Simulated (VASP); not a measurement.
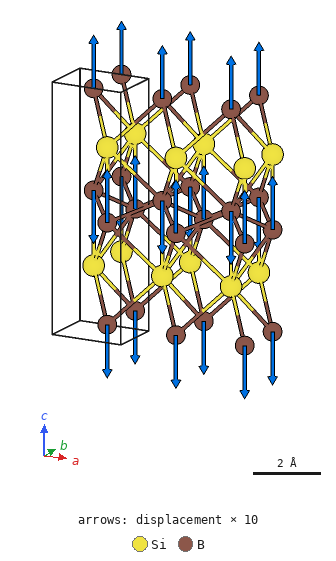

This is a relaxation of solid SiB$_{2}$ (a generated structure, set up in P6_3/mmc). The starting structure is drawn; blue arrows show the displacements (the part carried along by the change of the cell is left out), magnified 10 times.

A ball-and-stick model of the cell of the calculation, repeated 3 × 2 × 1 with one cell outlined, seen slightly off an axis.

The run lets cell and atoms move.

All numbers below come from Kohn-Sham DFT of a periodic cell, PBE, VASP PAW PBE potentials, recommended (VASP 6.6.1).

Input
```
PREC = Normal
ENCUT = 520
EDIFF = 1E-4
ISMEAR = 0
SIGMA = 0.15
LREAL = F
LASPH = T
NELM = 60
ALGO = Fast
ISIF = 3
LWAVE = F
LCHARG = F
GGA = PE
IBRION = 2
NSW = 24
EDIFFG = -0.08
```

Run as
```bash
cat potpaw_PBE.64/Si/POTCAR potpaw_PBE.64/B/POTCAR > POTCAR
mpirun -np 1 vasp_std > vasp.out
```

**Atoms of which element are displaced furthest, and by how much?**

Boron: up to 0.16 Å, against 0.00 Å for silicon.

**Describe the change and its energy.**

The largest moves relative to the cell, 0.16 Å, are those of B atoms. Si stays in place. The drawn cell changes as follows: a = b 2.970 → 2.977 Å (+0.2 %), c 7.620 → 7.277 Å (−4.5 %); the volume changes by −4.1 %. Near-neighbour distances that change, for instance: B–Si 2.271 → 2.005 Å, B–B 1.864 → 1.758 Å, B–Si 2.304 → 2.371 Å. The space group stays P6_3/mmc (No. 194). The energy falls by 1.110 eV per cell of the calculation in 7 geometry steps. The largest force component goes from 2 to 0.031 eV/Å. Pressure: −10.75 GPa at the start and 1.00 GPa at the end. It ran on 1 thread of Intel(R) Xeon(R) Platinum 8259CL CPU @ 2.50GHz (Skylake/Cascade Lake), with other jobs on the host.

Cost: the PBE cell relaxation behind this (6 atoms in its input) took 33 s of wall time on one MPI rank of Intel Xeon Platinum 8259CL (Skylake/Cascade Lake). The machine was shared with other jobs.
